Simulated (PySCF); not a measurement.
# C$_{2}$H$_{7}$BO$_{3}$Si$_{2}$: what the fields show

Input file:

```
{"job": {"xc": "KT2", "basis": "pcSseg-1", "solvent": "chloroform", "kind": "nmr", "pop": true}, "charge": 0, "multiplicity": 1}
C      1.747098     1.052355     2.203480
C      1.916810     0.564496     1.116559
Si     2.135753    -0.192691    -0.571665
O      0.676594    -0.537982    -1.159235
Si    -0.923340    -0.803729    -1.435897
B     -1.920390     0.004534     0.060892
O     -3.273594    -0.032654     0.026843
O     -1.364711     0.605835     1.147811
H      1.612250     1.479812     3.156504
H      2.871950    -1.447974    -0.430802
H      2.739532     0.802242    -1.456992
H     -1.000998    -2.266259    -1.594385
H     -1.118393    -0.241981    -2.782499
H     -3.696252     0.376911     0.786259
H     -0.406723     0.645075     1.202570
```

Run with:

```sh
OMP_NUM_THREADS=1 python ens_run.py task.json out
```

Geometry: GFN2-xTB.

Method: KT2/pcSseg-1, SCF density, in a chloroform solvent model, non-relativistic in PySCF 2.14.0.

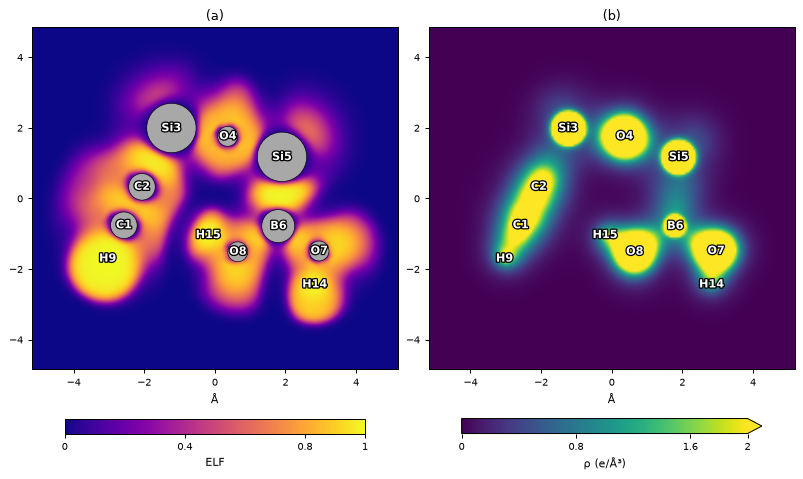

Figure 1. (a) ELF; (b) electron density on the plane of atoms C2, Si3 and O4. Grey discs cover the atomic cores in the ELF map.

> Interpret the plot.

Atoms in the plane: C, Si, O, B and H. C–C (1.20 Å): ρ at the midpoint is about 2.8 e/Å³; the ELF peaks at about 0.85 between the atoms; a multiple bond. B–O (1.35 Å): ρ is about 2.2 e/Å³ halfway; the ELF peaks at about 0.90 between the atoms (a polar covalent bond). Si–O (1.61 Å): the density is about 1.1 e/Å³ at the midpoint; the ELF peaks at about 0.85 between the atoms: a polar covalent bond. C–Si (1.86 Å): the density is about 0.9 e/Å³ at the midpoint; the ELF peaks at about 0.95 between the atoms, as expected for a covalent bond. Si–B (1.97 Å): the density is about 0.85 e/Å³ at the midpoint; the ELF peaks at about 1 between the atoms, as expected for a shared electron pair. The ELF also peaks beside O8, O7 and O4, away from the bonds: lone-pair regions.

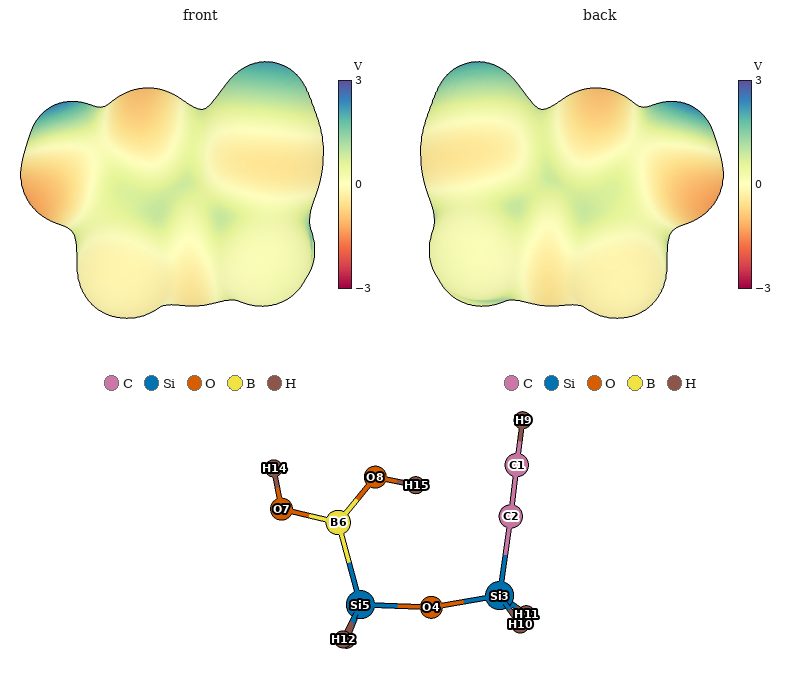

Figure 2. The molecular electrostatic potential painted on the density surface at 0.002 e/bohr³, seen from the front and from behind; the colour scale runs from red (negative) to blue (positive). The bare structure is drawn below in the same view.

> Describe the electrostatic potential map.

The most negative region (about −1.3 V) lies over O7, the most positive (about +2.3 V) over H14. O7 is a likely acceptor of a hydrogen bond.

Timing: the KT2/pcSseg-1 NMR shielding run behind this (15 atoms in its input) took 32 s of wall time on one thread of Arm Neoverse V1, with a peak memory of 0.8 GiB. The host was shared with other jobs.
